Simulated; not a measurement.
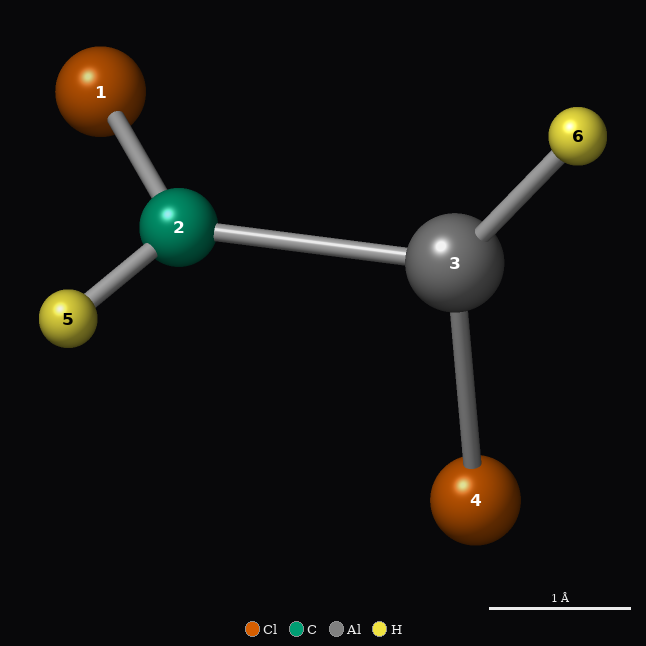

The atoms are numbered. Charge +1, singlet. The geometry was computed by an optimisation with PBE0-D4/def2-TZVP. No frequency run is at hand to confirm it as a minimum.

Give these bond angles: Cl1–C2–Al3, Cl1–C2–H5, Al3–C2–H5, C2–Al3–Cl4, C2–Al3–H6, Cl4–Al3–H6.

```csv
angle,degrees
Cl1–C2–Al3,124.6
Cl1–C2–H5,111.8
Al3–C2–H5,122.7
C2–Al3–Cl4,92.6
C2–Al3–H6,127.2
Cl4–Al3–H6,140.3
```

Cost: the PBE0-D4/def2-TZVP run behind this (6 atoms in its input) took 56 s (wall time) on 2 threads of Arm Neoverse V1. The host was shared, and the program was a development build.
